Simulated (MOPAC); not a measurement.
# AlCl₄: geometry relaxation

- system: AlCl₄, multiplicity 2
- method: PM6-D3H4, unrestricted, dispersion D3H4 (MOPAC 23.2.5)

The geometry was optimised with PM6-D3H4.

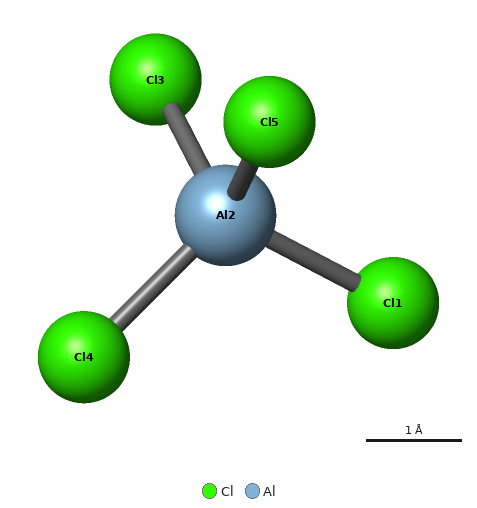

Fig. 1: The starting structure (ball-and-stick view, seen at a tilt; atoms are numbered from 1 in the order of the input). Sticks mark near contacts.

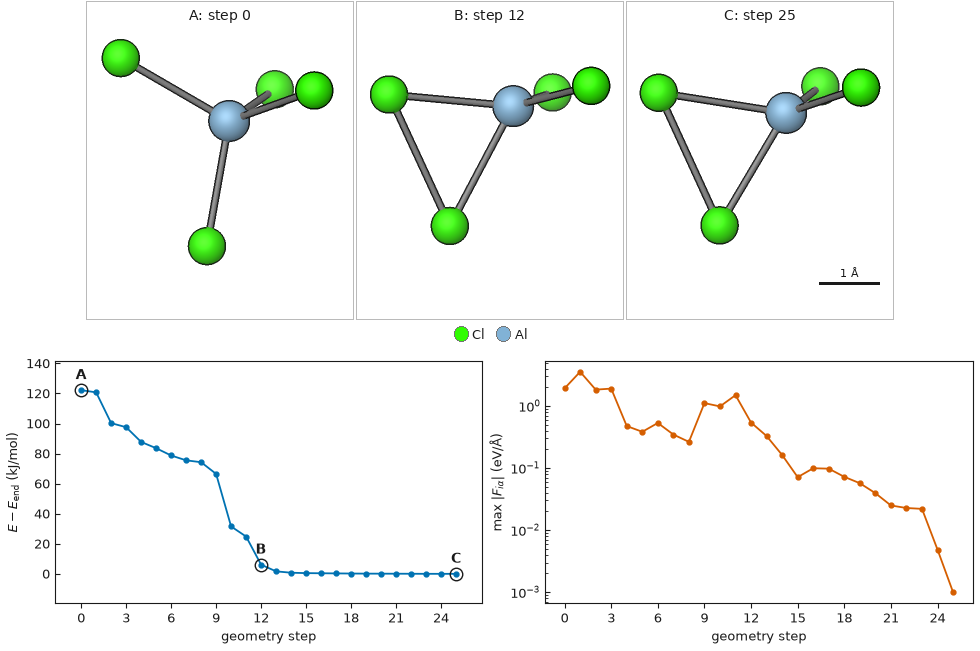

Fig. 2: Frames of the relaxation (ball-and-stick view, seen at a tilt) above the curves, on which the letters mark them (steps are counted from 0).

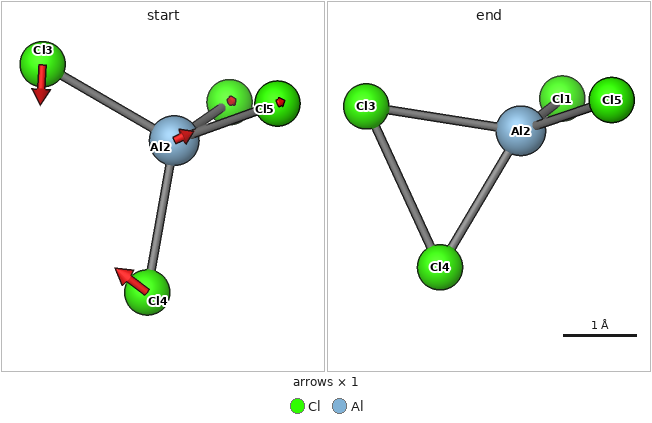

Fig. 3: Before (left) and after (right) the relaxation, at one scale (ball-and-stick view, seen at a tilt). The red arrows give the displacements, at true length. The largest moves after the best rigid fit, 0.58 Å, are those of Cl3 and Cl4. Largest moves by element: Cl 0.58 Å, Al 0.32 Å. Among the contacts that change: Cl3–Cl4 3.490 → 2.461 Å, Al2–Cl3 2.137 → 2.207 Å, Al2–Cl5 2.137 → 2.073 Å. Among the angles that change: Cl3–Al2–Cl4 109.5° → 67.8°, Cl1–Al2–Cl5 109.5° → 120.4°, Cl1–Al2–Cl3 109.5° → 114.4°. After 25 geometry steps the energy has fallen by 122.2 kJ/mol. The largest force component goes from 1.9 to 0.001 eV/Å. (Atoms are counted from 1 in the order of the input.)

The input and output of the run follow.

### Input (mol.mop)
```
PM6-D3H4 CYCLES=300 GNORM=0.05 DOUBLET DISP AUX(PRECISION=9) THREADS=1
AlCl4 optimise

Cl -0.995161 1 -0.096129 1 1.892167 1
Al -0.005823 1 0.003101 1 0.000064 1
Cl 1.655901 1 -1.341290 1 -0.007090 1
Cl -1.372972 1 -0.546545 1 -1.548317 1
Cl 0.688719 1 1.996344 1 -0.336816 1
```

Launched with:
```bash
mopac mol.mop
```

### Output
```
MOPAC v23.2.5
PM6-D3H4 CALCULATION RESULTS

 *  PM6-D3H4   - CORRECT DISPERSION AND HYDROGEN BOND TERMS USING THE D3H4 METHOD
 *  DOUBLET    - SPIN STATE DEFINED AS A DOUBLET
 *  THREADS=1  - MULTI-THREADING NOT USED
 *  CYCLES=    - DO A MAXIMUM OF 300 STEPS
 *  GNORM      - EXIT WHEN GRADIENT NORM DROPS BELOW 0.050
 *  AUX        - OUTPUT AUXILIARY INFORMATION
 *  DISP       - PRINT DISPERSION AND HYDROGEN BOND ENERGIES
PM6-D3H4 CYCLES=300 GNORM=0.05 DOUBLET DISP AUX(PRECISION=9) THREADS=1
 AlCl4 optimise

   ATOM   CHEMICAL          X               Y               Z
  NUMBER   SYMBOL      (ANGSTROMS)     (ANGSTROMS)     (ANGSTROMS)

     1      Cl         -0.99516100  *  -0.09612900  *   1.89216700  *
     2      Al         -0.00582300  *   0.00310100  *   0.00006400  *
     3      Cl          1.65590100  *  -1.34129000  *  -0.00709000  *
     4      Cl         -1.37297200  *  -0.54654500  *  -1.54831700  *
     5      Cl          0.68871900  *   1.99634400  *  -0.33681600  *

          CARTESIAN COORDINATES

    NO.       ATOM           X           Y           Z

     1        Cl         -0.9952     -0.0961      1.8922
     2        Al         -0.0058      0.0031      0.0001
     3        Cl          1.6559     -1.3413     -0.0071
     4        Cl         -1.3730     -0.5465     -1.5483
     5        Cl          0.6887      1.9963     -0.3368

           Empirical Formula: Cl4 Al  =     5 atoms

      MOLECULAR POINT GROUP   :   Td

 DOUBLET STATE CALCULATION

          UHF CALCULATION, NO. OF ALPHA ELECTRONS =   16
                           NO. OF BETA  ELECTRONS =   15

          Geometry optimization using EF

          DIAGONAL MATRIX USED AS START HESSIAN

 CYCLE:     1 TIME:   0.379 TIME LEFT:  2.00D  GRAD.:    70.805 HEAT: -113.1777
 CYCLE:     2 TIME:   0.016 TIME LEFT:  2.00D  GRAD.:   147.479 HEAT: -113.5275
 CYCLE:     3 TIME:   0.016 TIME LEFT:  2.00D  GRAD.:    70.768 HEAT: -118.4167
 CYCLE:     4 TIME:   0.012 TIME LEFT:  2.00D  GRAD.:    62.967 HEAT: -119.0669
 CYCLE:     5 TIME:   0.012 TIME LEFT:  2.00D  GRAD.:    22.965 HEAT: -121.4096
 CYCLE:     6 TIME:   0.016 TIME LEFT:  2.00D  GRAD.:    19.003 HEAT: -122.4039
 CYCLE:     7 TIME:   0.012 TIME LEFT:  2.00D  GRAD.:    22.110 HEAT: -123.5641
 CYCLE:     8 TIME:   0.016 TIME LEFT:  2.00D  GRAD.:    13.366 HEAT: -124.3324
 CYCLE:     9 TIME:   0.012 TIME LEFT:  2.00D  GRAD.:    12.990 HEAT: -124.6329
 CYCLE:    10 TIME:   0.023 TIME LEFT:  2.00D  GRAD.:    43.151 HEAT: -126.4896
 CYCLE:    11 TIME:   0.016 TIME LEFT:  2.00D  GRAD.:    36.693 HEAT: -134.8459
 CYCLE:    12 TIME:   0.027 TIME LEFT:  2.00D  GRAD.:    55.985 HEAT: -136.4496
 CYCLE:    13 TIME:   0.016 TIME LEFT:  2.00D  GRAD.:    23.858 HEAT: -140.9218
 CYCLE:    14 TIME:   0.016 TIME LEFT:  2.00D  GRAD.:    14.628 HEAT: -141.9844
 CYCLE:    15 TIME:   0.012 TIME LEFT:  2.00D  GRAD.:     8.499 HEAT: -142.2012
 CYCLE:    16 TIME:   0.012 TIME LEFT:  2.00D  GRAD.:     3.683 HEAT: -142.2652
 CYCLE:    17 TIME:   0.012 TIME LEFT:  2.00D  GRAD.:     3.997 HEAT: -142.2891
 CYCLE:    18 TIME:   0.012 TIME LEFT:  2.00D  GRAD.:     4.237 HEAT: -142.3098
 CYCLE:    19 TIME:   0.012 TIME LEFT:  2.00D  GRAD.:     3.241 HEAT: -142.3311
 CYCLE:    20 TIME:   0.016 TIME LEFT:  2.00D  GRAD.:     1.983 HEAT: -142.3474
 CYCLE:    21 TIME:   0.012 TIME LEFT:  2.00D  GRAD.:     1.444 HEAT: -142.3526
 CYCLE:    22 TIME:   0.012 TIME LEFT:  2.00D  GRAD.:     1.259 HEAT: -142.3600
 CYCLE:    23 TIME:   0.012 TIME LEFT:  2.00D  GRAD.:     1.191 HEAT: -142.3666
 CYCLE:    24 TIME:   0.016 TIME LEFT:  2.00D  GRAD.:     0.697 HEAT: -142.3774
 CYCLE:    25 TIME:   0.012 TIME LEFT:  2.00D  GRAD.:     0.215 HEAT: -142.3787
 CYCLE:    26 TIME:   0.012 TIME LEFT:  2.00D  GRAD.:     0.039 HEAT: -142.3788

     GRADIENT =  0.03875 IS LESS THAN CUTOFF =  0.05000

 -------------------------------------------------------------------------------
 PM6-D3H4 CYCLES=300 GNORM=0.05 DOUBLET DISP AUX(PRECISION=9) THREADS=1
 AlCl4 optimise

     GEOMETRY OPTIMISED USING EIGENVECTOR FOLLOWING (EF).
     SCF FIELD WAS ACHIEVED

                              PM6-D3H4 CALCULATION

          FINAL HEAT OF FORMATION =       -142.37884 KCAL/MOL =    -595.71305 KJ/MOL

          TOTAL ENERGY            =     -24774.82578 KCAL/MOL = ELECTRONIC ENERGY + CORE-CORE REPULSION
          ENERGY OF ATOMS         =      24632.70167 KCAL/MOL
                              SUM =       -142.12411 KCAL/MOL
          DISPERSION ENERGY       =         -0.25473 KCAL/MOL
                              SUM =       -142.37884 KCAL/MOL = FINAL HEAT OF FORMATION

          TOTAL ENERGY            =      -1074.33813 EV
          ELECTRONIC ENERGY       =      -2712.51256 EV
          CORE-CORE REPULSION     =       1638.17443 EV
          COSMO AREA              =        147.70 SQUARE ANGSTROMS
          COSMO VOLUME            =        143.94 CUBIC ANGSTROMS

          GRADIENT NORM           =          0.03875          =       0.01733 PER ATOM
          IONIZATION POTENTIAL    =         11.367974 EV
          ALPHA SOMO LUMO (EV)    =        -11.368 -0.306
          BETA  SOMO LUMO (EV)    =        -11.451 -3.721
          NO. OF ALPHA ELECTRONS  =         16
          NO. OF BETA  ELECTRONS  =         15
          MOLECULAR WEIGHT        =        168.7935         POINT GROUP:  C2v

          MOLECULAR DIMENSIONS (Angstroms)

            Atom       Atom       Distance
           Cl     5   Cl     1     3.59827
           Cl     1   Cl     3     3.11561
           Cl     4   Cl     1     2.26089

          SCF CALCULATIONS        =         28

          WALL-CLOCK TIME         =      0.754 SECONDS
          COMPUTATION TIME        =      0.753 SECONDS

   ATOM   CHEMICAL          X               Y               Z
  NUMBER   SYMBOL      (ANGSTROMS)     (ANGSTROMS)     (ANGSTROMS)

     1      Cl         -1.07327151  *  -0.01062787  *   1.98635692  *
     2      Al         -0.05003036  *   0.25809342  *   0.20338459  *
     3      Cl          1.25295434  *  -1.43132565  *  -0.36173313  *
     4      Cl         -0.86319292  *  -0.89124149  *  -1.49597789  *
     5      Cl          0.69856281  *   2.12312411  *  -0.30607519  *

                             CARTESIAN COORDINATES

   1   Cl       -1.073271505    -0.010627866     1.986356924
   2   Al       -0.050030362     0.258093422     0.203384589
   3   Cl        1.252954337    -1.431325650    -0.361733134
   4   Cl       -0.863192920    -0.891241486    -1.495977894
   5   Cl        0.698562810     2.123124112    -0.306075190

           Empirical Formula: Cl4 Al  =     5 atoms

      MOLECULAR POINT GROUP   :   C2v

          ALPHA EIGENVALUES
 -28.32081 -27.96674 -26.83703 -26.81876 -17.85043 -15.75704 -14.68269 -14.06855
 -13.76785 -12.90345 -12.29415 -11.93421 -11.80181 -11.64325 -11.46299 -11.36797
  -0.30576   0.94911   2.04272   2.38179  82.34094  82.71067  83.74000  84.66698
  85.38205  85.77207  86.27264  87.37593  87.57209  87.88401  87.97295  88.40511
  89.42637  89.89973  90.17524  90.22686  90.54952  90.63127  91.09150  91.10942
  98.71808  98.99971  99.63065 100.43392 100.54790

           BETA EIGENVALUES
 -26.85118 -26.83873 -26.11927 -25.25390 -17.29710 -15.05354 -14.62289 -13.46945
 -13.05942 -12.64063 -12.04916 -11.90488 -11.71140 -11.49928 -11.45066  -3.72146
  -0.23797   0.99992   2.10266   2.37718  82.69899  82.96782  83.76927  84.98131
  85.86545  86.08533  86.57045  87.63280  88.00302  88.11055  88.58651  88.80138
  89.51472  89.93055  90.21256  90.23752  90.54678  90.66102  91.09170  91.10856
  98.69062  98.93991  99.58997 100.38540 100.50970

              NET ATOMIC CHARGES AND DIPOLE CONTRIBUTIONS

  ATOM NO.   TYPE          CHARGE      No. of ELECS.   s-Pop       p-Pop       d-Pop
    1         Cl          -0.292359        7.2924     1.98912     5.29929     0.00394
    2         Al           0.758579        2.2414     0.81574     1.36373     0.06195
    3         Cl          -0.086948        7.0869     1.99131     5.08994     0.00569
    4         Cl          -0.086877        7.0869     1.99131     5.08987     0.00570
    5         Cl          -0.292394        7.2924     1.98912     5.29932     0.00394
 DIPOLE           X         Y         Z       TOTAL
 POINT-CHG.     0.181    -1.057    -0.843     1.364
 HYBRID         0.017    -0.100    -0.080     0.129
 SUM            0.198    -1.157    -0.923     1.493

          ATOMIC ORBITAL ELECTRON POPULATIONS

     Atom    s        px        py        pz      x^2-y^2     xz        z^2       yz        xy
    1 Cl   1.98912   1.81117   1.95021   1.53791   0.00020   0.00165   0.00132   0.00054   0.00024
    2 Al   0.81574   0.39166   0.49629   0.47579   0.01082   0.01079   0.01303   0.01466   0.01264
    3 Cl   1.99131   1.54298   1.75285   1.79411   0.00117   0.00102   0.00084   0.00061   0.00205
    4 Cl   1.99131   1.57844   1.80502   1.70641   0.00085   0.00166   0.00107   0.00129   0.00083
    5 Cl   1.98912   1.87542   1.50054   1.92337   0.00123   0.00022   0.00056   0.00078   0.00116

                    (SZ)    =    0.500000
                    (S**2)  =    0.751870

          ATOMIC ORBITAL SPIN POPULATIONS

    Atom   Total    s     px     py     pz   x^2-y^2  xz     z^2    yz     xy
         Atomic
    1 Cl -0.0033 -0.000 -0.001 -0.000 -0.002 -0.000 -0.000 -0.000 -0.000 -0.000
    2 Al -0.0281 -0.006 -0.007 -0.008 -0.007 -0.000 -0.000 -0.000 -0.000 -0.000
    3 Cl  0.5175  0.001  0.356  0.014  0.147 -0.000  0.000 -0.000 -0.000 -0.000
    4 Cl  0.5172  0.001  0.383  0.054  0.079 -0.000 -0.000  0.000 -0.000  0.000
    5 Cl -0.0033 -0.000 -0.001 -0.002 -0.000 -0.000  0.000 -0.000 -0.000 -0.000

 *                    *
 * JOB ENDED NORMALLY *
 *                    *

 TOTAL JOB TIME:             0.76 SECONDS

 == MOPAC DONE ==
```

### Trajectory as extended XYZ (Å, eV, eV/Å), 19 of the 26 frames kept, from step=0 to step=25
```
5
Properties=species:S:1:pos:R:3:forces:R:3 step=0 energy=-4.90785
Cl   -0.9952   -0.0961    1.8922    0.1324  -0.0862  -0.8355
Al   -0.0058    0.0031    0.0001    1.2613   1.1880   1.9174
Cl    1.6559   -1.3413   -0.0071   -0.6552   0.1059  -0.3926
Cl   -1.3730   -0.5465   -1.5483   -0.3627  -0.4349  -0.6039
Cl    0.6887    1.9963   -0.3368   -0.3758  -0.7728  -0.0853
5
Properties=species:S:1:pos:R:3:forces:R:3 step=1 energy=-4.92302
Cl   -0.9878   -0.0942    1.8328   -2.5198  -0.4309   3.5440
Al    0.0221    0.0525    0.1693    3.2800  -0.0699  -3.1346
Cl    1.6420   -1.3368   -0.0445   -0.8928   0.3524  -0.2561
Cl   -1.3834   -0.5649   -1.5829    0.2547  -0.0623   0.1347
Cl    0.6813    1.9651   -0.3531   -0.1221   0.2106  -0.2881
5
Properties=species:S:1:pos:R:3:forces:R:3 step=3 energy=-5.16323
Cl   -1.0371   -0.1120    1.9444    0.0966   0.0019  -0.6990
Al    0.0865    0.0202    0.1668   -0.3327   1.8986   0.3577
Cl    1.6098   -1.3330   -0.0641    0.4430  -0.7732  -0.3437
Cl   -1.3649   -0.5671   -1.6259    0.3872   0.0691   0.4613
Cl    0.6881    2.0096   -0.3999   -0.5941  -1.1964   0.2237
5
Properties=species:S:1:pos:R:3:forces:R:3 step=4 energy=-5.26482
Cl   -1.0423   -0.1144    1.9099   -0.2398  -0.0390  -0.0868
Al    0.0842    0.0571    0.1701    0.4735   0.4480   0.0244
Cl    1.6152   -1.3483   -0.0736   -0.2442  -0.1320  -0.2334
Cl   -1.3544   -0.5669   -1.5902    0.3026   0.0207   0.3188
Cl    0.6795    1.9948   -0.3945   -0.2921  -0.2977  -0.0229
5
Properties=species:S:1:pos:R:3:forces:R:3 step=6 energy=-5.35825
Cl   -1.1043   -0.1334    1.8572   -0.1820   0.0007   0.1561
Al    0.1466    0.1104    0.2205    0.2827  -0.5310  -0.0240
Cl    1.5860   -1.3838   -0.1328   -0.3750   0.1239  -0.1123
Cl   -1.2964   -0.5681   -1.4921    0.2171  -0.0851   0.1154
Cl    0.6581    2.0041   -0.4247    0.0572   0.4914  -0.1352
5
Properties=species:S:1:pos:R:3:forces:R:3 step=7 energy=-5.39156
Cl   -1.1534   -0.1442    1.8264    0.1071   0.0790   0.0075
Al    0.1940    0.1296    0.2574   -0.0272  -0.2318  -0.0075
Cl    1.5566   -1.4085   -0.1812   -0.3456   0.1587  -0.0766
Cl   -1.2470   -0.5742   -1.4206    0.2049  -0.1797   0.0065
Cl    0.6460    2.0290   -0.4491    0.0608   0.1738   0.0700
5
Properties=species:S:1:pos:R:3:forces:R:3 step=8 energy=-5.40459
Cl   -1.1673   -0.1402    1.8142    0.1637   0.0856   0.0210
Al    0.2077    0.1330    0.2664   -0.2117   0.0603   0.0178
Cl    1.5389   -1.4131   -0.2033   -0.2635   0.0347  -0.1348
Cl   -1.2248   -0.5864   -1.3954    0.2394  -0.2432  -0.0385
Cl    0.6433    2.0388   -0.4479    0.0721   0.0627   0.1345
5
Properties=species:S:1:pos:R:3:forces:R:3 step=10 energy=-5.84747
Cl   -1.2208   -0.0609    1.8089    0.3620   0.0286   0.3281
Al    0.2206    0.2073    0.3345   -0.9816   0.6601  -0.3369
Cl    1.3415   -1.4343   -0.4134   -0.2222  -0.1519  -0.1996
Cl   -0.9972   -0.7865   -1.3093    0.5976  -0.3571  -0.0815
Cl    0.6554    2.1160   -0.3781    0.2442  -0.1797   0.2899
5
Properties=species:S:1:pos:R:3:forces:R:3 step=11 energy=-5.91702
Cl   -1.1937    0.0011    1.8637   -0.0347  -0.0656   0.6145
Al    0.1329    0.2516    0.3137   -0.4936   0.5230  -0.4699
Cl    1.2198   -1.4218   -0.5033    1.4892  -0.5745   0.4872
Cl   -0.8592   -0.9339   -1.3318   -1.1627   0.1602  -0.7448
Cl    0.6886    2.1502   -0.3023    0.2018  -0.0431   0.1130
5
Properties=species:S:1:pos:R:3:forces:R:3 step=12 energy=-6.11095
Cl   -1.1432    0.0109    1.9250    0.0129  -0.0585   0.2547
Al    0.0610    0.2332    0.2619   -0.5386   0.3846  -0.4357
Cl    1.2730   -1.3995   -0.4239    0.2994  -0.3805  -0.0616
Cl   -0.9165   -0.9306   -1.4398    0.1978   0.1924   0.1936
Cl    0.7050    2.1308   -0.2898    0.0285  -0.1380   0.0489
5
Properties=species:S:1:pos:R:3:forces:R:3 step=14 energy=-6.16643
Cl   -1.1079    0.0071    1.9614    0.1568  -0.0001  -0.1618
Al   -0.0311    0.2531    0.1952   -0.1479   0.0661   0.1567
Cl    1.2817   -1.4110   -0.4002   -0.0705   0.0014   0.0092
Cl   -0.8984   -0.9323   -1.4574    0.1042   0.0492   0.0141
Cl    0.7231    2.1304   -0.2740   -0.0426  -0.1166  -0.0182
5
Properties=species:S:1:pos:R:3:forces:R:3 step=15 energy=-6.16920
Cl   -1.1018    0.0046    1.9633    0.0671  -0.0117  -0.0370
Al   -0.0441    0.2584    0.1942   -0.0192  -0.0118   0.0711
Cl    1.2784   -1.4112   -0.3984   -0.0615   0.0328   0.0402
Cl   -0.8910   -0.9303   -1.4585    0.0367   0.0324  -0.0401
Cl    0.7244    2.1265   -0.2759   -0.0231  -0.0418  -0.0342
5
Properties=species:S:1:pos:R:3:forces:R:3 step=17 energy=-6.17114
Cl   -1.0929   -0.0021    1.9705   -0.0369  -0.0211   0.0975
Al   -0.0568    0.2610    0.1984    0.0695  -0.0699  -0.0495
Cl    1.2732   -1.4073   -0.3881   -0.0449   0.0088   0.0282
Cl   -0.8832   -0.9199   -1.4688    0.0140   0.0202  -0.0350
Cl    0.7238    2.1167   -0.2866   -0.0016   0.0621  -0.0411
5
Properties=species:S:1:pos:R:3:forces:R:3 step=18 energy=-6.17206
Cl   -1.0904   -0.0063    1.9763   -0.0295  -0.0120   0.0720
Al   -0.0585    0.2602    0.2016    0.0505  -0.0474  -0.0461
Cl    1.2704   -1.4059   -0.3822   -0.0307  -0.0189   0.0127
Cl   -0.8801   -0.9132   -1.4756    0.0203   0.0202  -0.0122
Cl    0.7225    2.1135   -0.2944   -0.0106   0.0581  -0.0264
5
Properties=species:S:1:pos:R:3:forces:R:3 step=19 energy=-6.17277
Cl   -1.0887   -0.0164    1.9866    0.0240   0.0177  -0.0235
Al   -0.0560    0.2586    0.2097   -0.0063   0.0252   0.0026
Cl    1.2643   -1.4079   -0.3717    0.0013  -0.0568  -0.0057
Cl   -0.8729   -0.8967   -1.4852    0.0149   0.0029   0.0045
Cl    0.7176    2.1105   -0.3127   -0.0339   0.0109   0.0220
5
Properties=species:S:1:pos:R:3:forces:R:3 step=21 energy=-6.17331
Cl   -1.0881   -0.0112    1.9816    0.0216   0.0075  -0.0081
Al   -0.0534    0.2597    0.2053    0.0201  -0.0012   0.0008
Cl    1.2643   -1.4153   -0.3760   -0.0145  -0.0059   0.0213
Cl   -0.8730   -0.9024   -1.4807   -0.0023   0.0066  -0.0224
Cl    0.7148    2.1175   -0.3040   -0.0249  -0.0070   0.0084
5
Properties=species:S:1:pos:R:3:forces:R:3 step=22 energy=-6.17360
Cl   -1.0853   -0.0107    1.9818    0.0188   0.0052  -0.0048
Al   -0.0519    0.2597    0.2047    0.0200  -0.0066  -0.0023
Cl    1.2619   -1.4201   -0.3738   -0.0148   0.0066   0.0227
Cl   -0.8708   -0.9006   -1.4829   -0.0053   0.0055  -0.0219
Cl    0.7109    2.1199   -0.3037   -0.0187  -0.0107   0.0063
5
Properties=species:S:1:pos:R:3:forces:R:3 step=24 energy=-6.17413
Cl   -1.0737   -0.0105    1.9860    0.0017   0.0002   0.0002
Al   -0.0498    0.2583    0.2034    0.0033  -0.0019  -0.0012
Cl    1.2532   -1.4316   -0.3623   -0.0023   0.0048   0.0036
Cl   -0.8633   -0.8916   -1.4953   -0.0024   0.0001  -0.0031
Cl    0.6987    2.1235   -0.3058   -0.0003  -0.0032   0.0004
5
Properties=species:S:1:pos:R:3:forces:R:3 step=25 energy=-6.17413
Cl   -1.0733   -0.0106    1.9864    0.0006   0.0003   0.0000
Al   -0.0500    0.2581    0.2034    0.0007  -0.0003  -0.0002
Cl    1.2530   -1.4313   -0.3617   -0.0003   0.0005   0.0005
Cl   -0.8632   -0.8912   -1.4960   -0.0010  -0.0002  -0.0003
Cl    0.6986    2.1231   -0.3061    0.0000  -0.0003   0.0000
```

### Summary

- outcome: converged
- total energy: −39.481198 hartree
- dispersion energy: −0.000406 hartree
- heat of formation: −142.38 kcal/mol
- basis functions: 45
- largest force: 0.001 eV/Å
- ⟨S²⟩: 0.752
- dipole moment: 1.49 D
- hardware: 1 thread of Arm Neoverse N1, 98 GiB of memory available, shared host
- wall time: 0.79 s
- peak memory: 0.073 GiB

### Remarks

MOPAC's energies along a path are heats of formation.
